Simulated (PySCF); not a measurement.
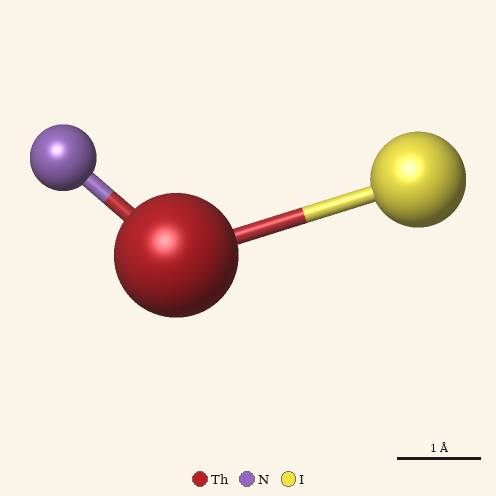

Ball-and-stick drawing of a structure.

The species is neutral and a spin singlet.

What does the picture show?

Formula ThNI. The point group is Cs. Coordination: 1 Th bent.

More results for the same structure follow; atom numbers are the same in all pictures, views and colours differ. The geometry was computed by an optimisation with B3LYP/RSC97/def2-SVP with core potentials.

Geometry

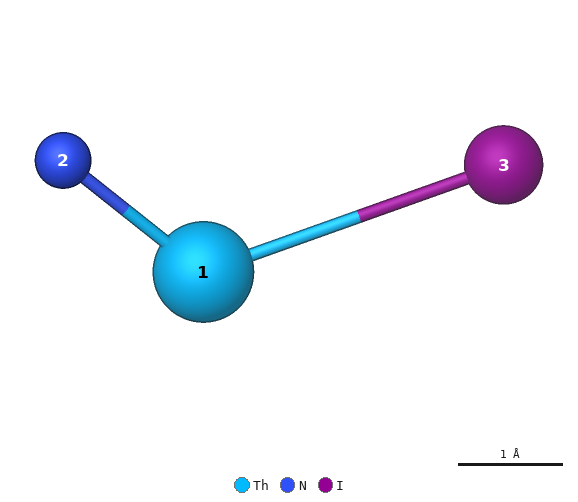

List the bonds and their lengths.

| bond | length (Å) |
| --- | --- |
| Th1–N2 | 1.810 |
| Th1–I3 | 3.076 |

Dipole moment

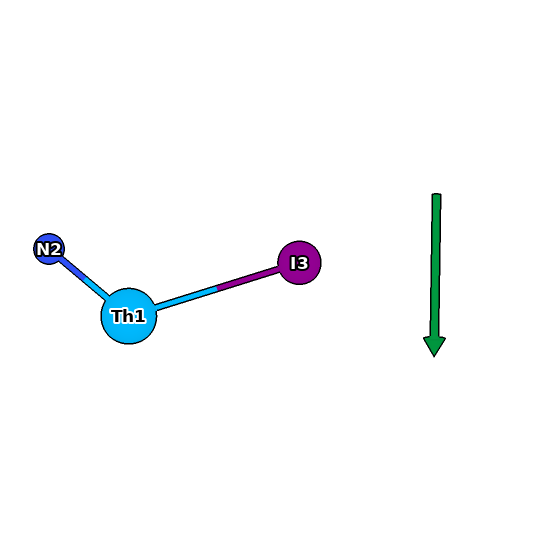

The arrow beside the molecule shows the direction of the dipole moment, from the negative to the positive end (its length means nothing). Method: RKS-based B3LYP, Th Stuttgart RSC 1997 with ECP60, N def2-SVP, I def2-SVP with ECP28; scalar-relativistic core potentials; density fitting (PySCF 2.14.0).

How large is the dipole moment?

Answer. 6.88 D; it points from the side of N2 to the side of Th1 (the outermost atoms at the two ends).

Vibrations

Harmonic vibrations computed with RKS-based B3LYP, Th Stuttgart RSC 1997 with ECP60, N def2-SVP, I def2-SVP with ECP28; scalar-relativistic core potentials; density fitting (PySCF 2.14.0) at a stationary point of the same level.

List the wavenumbers.

Answer. 3 modes: 83, 155, 990 cm⁻¹.

Charges

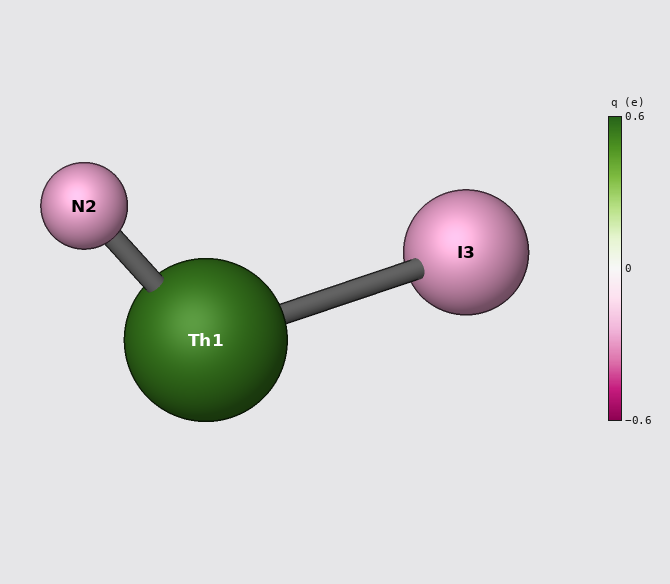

Atoms are coloured by their Mulliken charges. Properties computed with RKS-based B3LYP, Th Stuttgart RSC 1997 with ECP60, N def2-SVP, I def2-SVP with ECP28; scalar-relativistic core potentials; density fitting (PySCF 2.14.0).

List the Mulliken charges.

| atom | value (e) |
| --- | --- |
| Th1 | 0.55 |
| N2 | −0.28 |
| I3 | −0.28 |

Mulliken values depend strongly on the basis set and can even reverse the polarity of a bond. The search tried a few shapes and spins; others may lie lower.

Time and hardware: the PySCF run behind this (3 atoms in its input) needed 47 s on 4 threads (processor not recorded).
